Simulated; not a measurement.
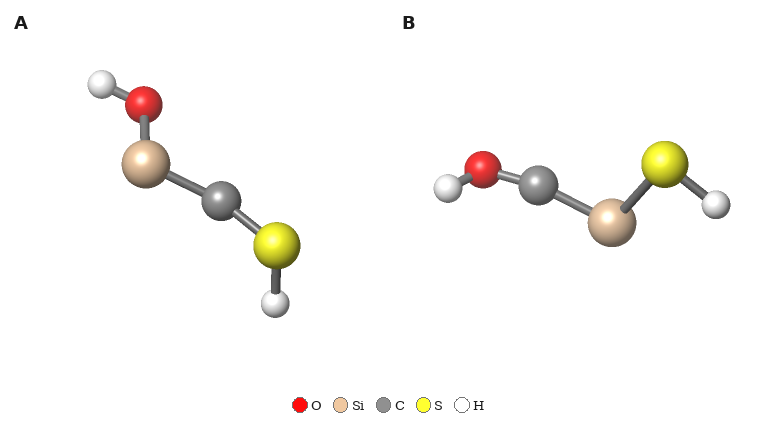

2 stationary structures of one formula. Geometries: PBE-D4/def2-SVP. Electronic energies: PBE-D4/def2-SVP, without zero-point energy. No frequency run is at hand to confirm each as a minimum.

Rank them by energy, lowest first.

A is lowest (C1); B lies 6.7 kcal/mol above it (C1).

Timing: of two timed runs behind this (inputs of 6 atoms), the shorter took 14 s of wall time and the longer 19 s, on 2 threads of Arm Neoverse V2. The hosts were shared, and the program was a development build.
